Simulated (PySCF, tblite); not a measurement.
# AlH7O6Si3, a small molecule taken as a stand-in for a surface group (silica 3-ring): infrared bands, NMR shifts and core binding energies, part 2 of 2

tblite 0.8.0 and PySCF 2.14.0. Atoms count from 0, parts from 1. The steps go on from the part before.

## (5) X-ray photoelectron lines: SCAN, X2C

Job settings and geometry (Å):

```
{"job": {"kind": "xps", "holes": 4}, "charge": 0, "multiplicity": 1}
O     -0.303755    -1.301978     1.335050
Si    -1.146189    -2.122090     0.215316
O     -0.277274    -2.212462    -1.156205
Si     1.113456    -1.475986    -1.563898
O      1.724702    -0.717701    -0.264972
Si     0.982552    -0.337474     1.125770
O      0.514454     1.201596     1.088744
Al    -0.382736     2.448427     0.410497
O     -1.370982     2.072787    -0.857383
O     -0.254838     3.984064     1.015300
H     -2.365679    -1.390124    -0.094403
H     -1.244717    -3.476026     0.737690
H      0.795235    -0.487780    -2.584291
H      2.070349    -2.527783    -1.869928
H      1.905416    -0.559697     2.215050
H     -1.985623     2.476924    -1.454556
H      0.225630     4.425301     1.702220
```

Level: delta-SCF UKS SCAN, pcX-2 on the ionised atom, pcseg-1 elsewhere, spin-free X2C.

Log:

```text
ground state, core basis on atom 0 (O), 222 functions
  cycle   1  E = -1568.46484950  |g| = 1.77e+00
  cycle   2  E = -1567.20160981  |g| = 3.10e+00
  cycle   3  E = -1569.02586712  |g| = 1.46e-01
  cycle   4  E = -1569.02884774  |g| = 9.36e-02
  cycle   5  E = -1569.03037148  |g| = 3.10e-02
  cycle   6  E = -1569.03053174  |g| = 7.61e-03
  cycle   7  E = -1569.03054776  |g| = 1.67e-03
  cycle   8  E = -1569.03054560  |g| = 1.00e-03
  cycle   9  E = -1569.03054759  |g| = 1.48e-04
  E(ground) = -1569.17920469 Eh
hole in O 1s of atom 0
  cycle   1  E = -1548.43032347  |g| = 2.23e+00
  cycle   2  E = -1547.98087640  |g| = 2.20e+00
  cycle   3  E = -1549.18770913  |g| = 4.62e-01
  cycle   4  E = -1549.20958703  |g| = 3.55e-01
  cycle   5  E = -1549.25644276  |g| = 5.29e-02
  cycle   6  E = -1549.25721991  |g| = 2.45e-02
  cycle   7  E = -1549.25743685  |g| = 7.09e-03
  cycle   8  E = -1549.25745495  |g| = 2.02e-03
  cycle   9  E = -1549.25745440  |g| = 1.14e-03
  cycle  10  E = -1549.25745635  |g| = 3.92e-04
  E(ion) = -1549.40695289 Eh   <S^2> = 0.7616   hole on atom = 1.000   binding energy = 538.030 eV
ground state, core basis on atom 4 (O), 222 functions
  cycle   1  E = -1569.02625523  |g| = 1.69e-01
  cycle   2  E = -1569.01633573  |g| = 2.73e-01
  cycle   3  E = -1569.02970478  |g| = 3.21e-02
  cycle   4  E = -1569.02985806  |g| = 1.47e-02
  cycle   5  E = -1569.02989474  |g| = 2.89e-03
  cycle   6  E = -1569.02989551  |g| = 5.40e-04
  cycle   7  E = -1569.02989619  |g| = 2.36e-04
  E(ground) = -1569.17921836 Eh
hole in O 1s of atom 4
  cycle   1  E = -1548.42942996  |g| = 2.23e+00
  cycle   2  E = -1547.97734993  |g| = 2.20e+00
  cycle   3  E = -1549.18727465  |g| = 4.63e-01
  cycle   4  E = -1549.20866455  |g| = 3.57e-01
  cycle   5  E = -1549.25604881  |g| = 5.36e-02
  cycle   6  E = -1549.25685201  |g| = 2.45e-02
  cycle   7  E = -1549.25706407  |g| = 7.44e-03
  cycle   8  E = -1549.25708370  |g| = 2.00e-03
  cycle   9  E = -1549.25708712  |g| = 1.12e-03
  cycle  10  E = -1549.25708587  |g| = 3.78e-04
  E(ion) = -1549.40683720 Eh   <S^2> = 0.7614   hole on atom = 1.000   binding energy = 538.034 eV
ground state, core basis on atom 5 (Si), 233 functions
  cycle   1  E = -1569.11037272  |g| = 3.13e-01
  cycle   2  E = -1569.10519117  |g| = 2.15e-01
  cycle   3  E = -1569.10786755  |g| = 1.70e-01
  cycle   4  E = -1569.11317402  |g| = 2.72e-02
  cycle   5  E = -1569.11329440  |g| = 6.06e-03
  cycle   6  E = -1569.11329933  |g| = 1.13e-03
  cycle   7  E = -1569.11330487  |g| = 3.35e-04
  E(ground) = -1569.22411823 Eh
hole in Si 2p of atom 5
  cycle   1  E = -1564.81494819  |g| = 1.25e+00
  cycle   2  E = -1564.70786478  |g| = 1.13e+00
  cycle   3  E = -1565.08253513  |g| = 3.43e-01
  cycle   4  E = -1565.12640795  |g| = 1.15e-01
  cycle   5  E = -1565.13052121  |g| = 3.90e-02
  cycle   6  E = -1565.13112560  |g| = 1.34e-02
  cycle   7  E = -1565.13117080  |g| = 7.78e-03
  cycle   8  E = -1565.13119342  |g| = 1.16e-03
  cycle   9  E = -1565.13119410  |g| = 6.68e-04
  cycle  10  E = -1565.13119489  |g| = 1.31e-04
  E(ion) = -1565.25308933 Eh   <S^2> = 0.7516   hole on atom = 1.003   binding energy = 108.057 eV
  2p3/2 = 107.892 eV   2p1/2 = 108.519 eV
ground state, core basis on atom 6 (O), 222 functions
  cycle   1  E = -1569.02852927  |g| = 1.18e-01
  cycle   2  E = -1569.02577731  |g| = 1.46e-01
  cycle   3  E = -1569.02911040  |g| = 5.00e-02
  cycle   4  E = -1569.02953697  |g| = 6.54e-03
  cycle   5  E = -1569.02954081  |g| = 2.27e-03
  cycle   6  E = -1569.02954384  |g| = 5.13e-04
  cycle   7  E = -1569.02954383  |g| = 1.43e-04
  E(ground) = -1569.17876711 Eh
hole in O 1s of atom 6
  cycle   1  E = -1548.44337178  |g| = 2.23e+00
  cycle   2  E = -1548.06186975  |g| = 2.16e+00
  cycle   3  E = -1549.20850566  |g| = 4.44e-01
  cycle   4  E = -1549.21939623  |g| = 3.69e-01
  cycle   5  E = -1549.27048599  |g| = 5.05e-02
  cycle   6  E = -1549.27103292  |g| = 3.29e-02
  cycle   7  E = -1549.27144200  |g| = 5.13e-03
  cycle   8  E = -1549.27145089  |g| = 2.11e-03
  cycle   9  E = -1549.27145291  |g| = 1.24e-03
  cycle  10  E = -1549.27145209  |g| = 3.44e-04
  E(ion) = -1549.42099518 Eh   <S^2> = 0.7617   hole on atom = 1.000   binding energy = 537.636 eV
```

Wall time 2.5 min (1 thread of Arm Neoverse N1, shared host); peak memory 0.59 GiB.

Binding energies by hole, beside the orbital energy of the ground state; the difference holds orbital relaxation and, for a density functional, its self-interaction error:

| hole | stands for | environment | ΔSCF (eV; 2p as the shell's mean) | −ε (eV) | ⟨S²⟩ |
| --- | --- | --- | --- | --- | --- |
| O1s on O0 | O0 | oxygen bonded to 2 Si | 538.03 | 516.5 | 0.762 |
| O1s on O4 | O4 | oxygen bonded to 2 Si | 538.03 | 516.5 | 0.761 |
| Si2p on Si5 | Si5 | silicon bonded to 3 O, H | 108.10 | 97.1 | 0.752 |
| O1s on O6 | O6 | oxygen bonded to Al, Si | 537.64 | 516.1 | 0.762 |

With the spin-orbit splitting: Si5 2p3/2 107.89, 2p1/2 108.52 eV. The table gives each 2p level as the mean over the whole 2p shell (two parts 2p3/2, one part 2p1/2), which differs a little from the single hole in the log.

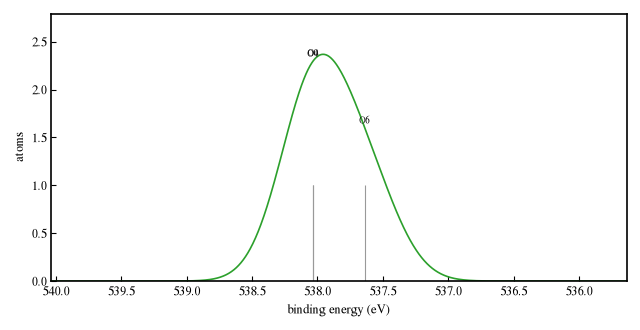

The O1s photoelectron lines, weighted by the number of atoms. Only 3 of the 6 O atoms are covered by sound results. Lines are broadened to a width of 0.60 eV (Gaussian).

## (6) Nuclear shieldings: LC-wPBE/cc-pVDZ in chloroform

Same as in step 5 but for these lines:

```diff
@@ -1,2 +1,2 @@
-{"job": {"kind": "xps", "holes": 4}, "charge": 0, "multiplicity": 1}
+{"job": {"kind": "nmr", "xc": "LC-wPBE", "basis": "cc-pVDZ", "pop": false, "solvent": "chloroform", "scf": {"conv": 1e-08}}, "charge": 0, "multiplicity": 1}
 O     -0.303755    -1.301978     1.335050
```

Method: GIAO LC-wPBE/cc-pVDZ NMR shielding, non-relativistic, IEF-PCM chloroform.

Log:

```text
final grid: 152520 points
cycle   1  E = -1565.8194716544  dE =  1.953e+00  |g| = 1.560e+00  |ddm| = 7.590e+00
cycle   2  E = -1565.8510661789  dE = -3.159e-02  |g| = 1.569e+00  |ddm| = 4.107e+00
cycle   3  E = -1566.2803507440  dE = -4.293e-01  |g| = 6.264e-02  |ddm| = 1.824e+00
cycle   4  E = -1566.2816545834  dE = -1.304e-03  |g| = 2.781e-02  |ddm| = 1.698e-01
cycle   5  E = -1566.2818021860  dE = -1.476e-04  |g| = 1.429e-02  |ddm| = 6.241e-02
cycle   6  E = -1566.2818421700  dE = -3.998e-05  |g| = 1.675e-03  |ddm| = 2.238e-02
cycle   7  E = -1566.2818436160  dE = -1.446e-06  |g| = 5.338e-04  |ddm| = 6.599e-03
cycle   8  E = -1566.2818437382  dE = -1.223e-07  |g| = 2.953e-04  |ddm| = 1.470e-03
cycle   9  E = -1566.2818437615  dE = -2.323e-08  |g| = 5.786e-05  |ddm| = 6.015e-04
cycle  10  E = -1566.2818437633  dE = -1.838e-09  |g| = 1.910e-05  |ddm| = 1.607e-04
converged SCF energy = -1566.2818437633

GIAO shielding tensors (ppm)
atom      isotropic    diamagn.    paramagn.     s11        s22        s33       span
  0 O      255.069     391.221    -136.152    225.816    243.556    295.834     70.018
  1 Si     448.923     884.696    -435.774    441.004    445.930    459.834     18.829
  2 O      271.938     393.344    -121.406    223.657    247.614    344.542    120.885
  3 Si     449.078     884.729    -435.651    441.172    446.300    459.761     18.589
  4 O      255.106     391.239    -136.134    225.927    243.485    295.905     69.978
  5 Si     478.977     887.990    -409.012    465.180    473.714    498.037     32.857
  6 O      274.737     389.167    -114.430    237.546    254.994    331.671     94.126
  7 Al     537.274     802.189    -264.914    477.584    552.105    582.135    104.550
  8 O      347.790     379.080     -31.290    323.021    332.218    388.132     65.111
  9 O      341.467     383.703     -42.236    311.433    330.939    382.028     70.594
 10 H       26.704      32.319      -5.616     23.070     24.820     32.221      9.150
 11 H       26.878      29.732      -2.854     23.004     23.908     33.723     10.719
 12 H       26.715      32.361      -5.646     23.124     24.765     32.256      9.132
 13 H       26.878      29.749      -2.871     23.004     23.910     33.720     10.716
 14 H       27.566      31.480      -3.914     23.327     24.300     35.070     11.743
 15 H       29.917      31.634      -1.718     20.608     22.691     46.450     25.842
 16 H       29.782      31.775      -1.993     21.007     22.961     45.379     24.372
```

It took 88 s on 1 thread of Arm Neoverse N1, shared host; peak memory 1.1 GiB.

In short: σ O0 255.1, O4 255.1, O2 271.9, O6 274.7, H10 26.70, H12 26.71 ppm.

## (7) Comparing the runs: NMR shifts

Isotropic shieldings (ppm) of some atoms, chosen among heavy atoms and hydrogens apart, with basis size and wall time:

| run | H10 | H13 | O4 | Si1 | Si3 | Si5 | Al7 | functions | time |
| --- | --- | --- | --- | --- | --- | --- | --- | --- | --- |
| PBE0/pcSseg-1 | 26.44 | 26.61 | 228.9 | 387.6 | 387.8 | 423.5 | 494.0 | 233 | 1.8 min |
| LC-wPBE/cc-pVDZ in chloroform | 26.70 | 26.88 | 255.1 | 448.9 | 449.1 | 479.0 | 537.3 | 191 | 88 s |

## (8) Summary of results

The summary covers parts 1 to 2.

| quantity | value |
| --- | --- |
| strongest single infrared mode (GFN2-xTB) | 1043 cm⁻¹ |
| 1H shifts against TMS (PBE0/pcSseg-1) | 5.28, 5.27, 5.10, 5.10, 4.29, 1.84, 1.67 ppm |
| 17O shifts against H2O (PBE0/pcSseg-1) | 107.2, 107.1, 88.4, 75.7, 0.8, -5.6 ppm |
| 29Si shifts against TMS (PBE0/pcSseg-1) | -38.5, -38.7, -74.3 ppm |
| 27Al shifts against AlH4- (PBE0/pcSseg-1) | -4.1 ppm |
| surface potential, least and greatest | -1.08 V and 2.57 V |
| O1s binding energies, SCAN/pcX-2 (standing for 3 of 6 atoms) | O4 538.03, O0 538.03, O6 537.64 eV |
| Si2p binding energies, SCAN/pcX-2 (standing for 1 of 3 atoms) | Si5 108.10 eV |
| range of the shielding of Si1 | 387.6 to 448.9 ppm |

**Reading.** No mode is imaginary at GFN2-xTB; the softest lies at 13 cm⁻¹. At PBE0/pcSseg-1: The largest span, 139 ppm, is at O2, where the paramagnetic term is -156 ppm. By nearest atom (PBE0/pcSseg-1), the HOMO sits on O2 24 %; 4 H atoms about 14 % each and the LUMO on Al7 29 %; O6, O8, O9 about 13 % each. The O1s levels kept as sound span 0.40 eV, from O6 (oxygen bonded to Al, Si) up to O4 (oxygen bonded to 2 Si). Only 3 of the 6 O atoms are covered by sound results. Across the 2 runs the shielding of Si1 moves most, between 387.6 (PBE0/pcSseg-1) and 448.9 ppm (LC-wPBE/cc-pVDZ in chloroform). A capped cluster stands for the solid here, so long-range fields and strain are missing, and bands or shifts of the capping hydrogens have no counterpart in it.
